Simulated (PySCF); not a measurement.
Energy and gradient calculation, with input and output: CHNO

System: CHNO.
Method: CISD/MINAO, RHF (PySCF 2.14.0).

The geometry comes from this level: PBE0-D4/def2-TZVP. Figures and captions count atoms from 1; the log counts them from 0 in places.

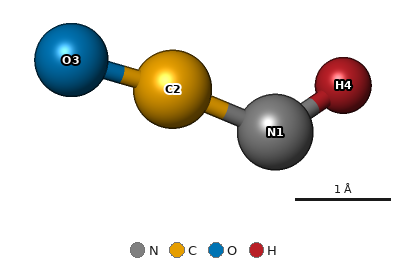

**Figure 1.** The input geometry (ball-and-stick view, seen at a tilt; atoms are numbered from 1 in the order of the input). Bond lengths as drawn: C–N 1.21 Å, C–O 1.16 Å and H–N 1.00 Å.

Input (input.py)
```python
from pyscf import gto, ci

mol = gto.M(
    atom='''
N    0.505000  -0.390800  -0.422600
C   -0.462300   0.160800   0.046400
O   -1.461800   0.645200   0.383400
H    1.419000  -0.415200  -0.007200
''',
    charge=0,
    basis='minao',
    cart=True,
    symmetry=True,
    max_memory=1860,
    verbose=3,
    spin=0,
)

myscf = mol.RHF()
myscf.kernel()

cisd = ci.CISD(myscf, frozen=3)
cisd.kernel()
e_tot = cisd.e_tot
print('Final energy', e_tot)
grad = cisd.nuc_grad_method().kernel()
myscf.analyze()
```

Command:
```bash
OMP_NUM_THREADS=1 python input.py
```

Log
```
converged SCF energy = -167.43229003021
E(RCISD) = -167.6086874984374  E_corr = -0.1763974682271443
Final energy -167.60868749843743
<class 'pyscf.grad.cisd.Gradients'> does not have attributes  state
--------- RCISD gradients for state 0 ----------
         x                y                z
0 N    -0.0629717094     0.0801434044     0.1069865254
1 C    -0.0934959227     0.0332281552     0.0106476209
2 O     0.2510704232    -0.1203166061    -0.0822799791
3 H    -0.0946027911     0.0069450465    -0.0353541672
----------------------------------------------
**** MO energy ****
MO #1   energy= -20.7023966137847  occ= 2
MO #2   energy= -15.7066284804644  occ= 2
MO #3   energy= -11.7120365445527  occ= 2
MO #4   energy= -1.55787601983169  occ= 2
MO #5   energy= -1.33639146627673  occ= 2
MO #6   energy= -0.855853764352783 occ= 2
MO #7   energy= -0.75066484624708  occ= 2
MO #8   energy= -0.729454022137867 occ= 2
MO #9   energy= -0.713277102556114 occ= 2
MO #10  energy= -0.520102949353787 occ= 2
MO #11  energy= -0.502929472576238 occ= 2
MO #12  energy= 0.11204800689134   occ= 0
MO #13  energy= 0.164500008635511  occ= 0
MO #14  energy= 0.342403342237883  occ= 0
MO #15  energy= 0.542290918629686  occ= 0
MO #16  energy= 1.11192082413488   occ= 0
 ** Mulliken atomic charges  **
charge of    0N =     -0.42579
charge of    1C =      0.41209
charge of    2O =     -0.27455
charge of    3H =      0.28825
Dipole moment(X, Y, Z, Debye):  2.43046, -0.20934,  0.85455
```

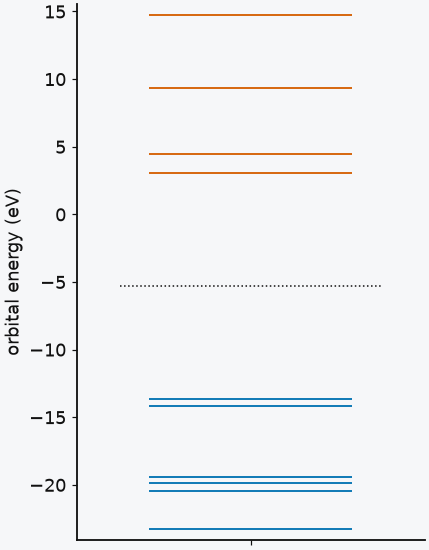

**Figure 2.** Orbital energies near the frontier (SCF reference); the dotted line parts filled from empty levels, and levels within 0.02 eV of each other stand side by side. Highest filled −13.69 eV, lowest empty 3.05 eV, 16.74 eV apart.

Summary

- outcome: converged
- total energy: −167.608687 hartree
- SCF energy: −167.432290 hartree
- correlation energy: −0.176397 hartree
- basis functions: 16
- largest force: 14.929 eV/Å
- HOMO of the SCF reference: −13.69 eV
- LUMO of the SCF reference: 3.05 eV
- hardware: 1 thread of Intel Xeon (Sapphire Rapids), 16 GiB of memory available, shared host
- wall time: 1.2 s
- peak memory: 0.12 GiB

Settings chosen away from the usual ones: tied set to false; cart set to true.
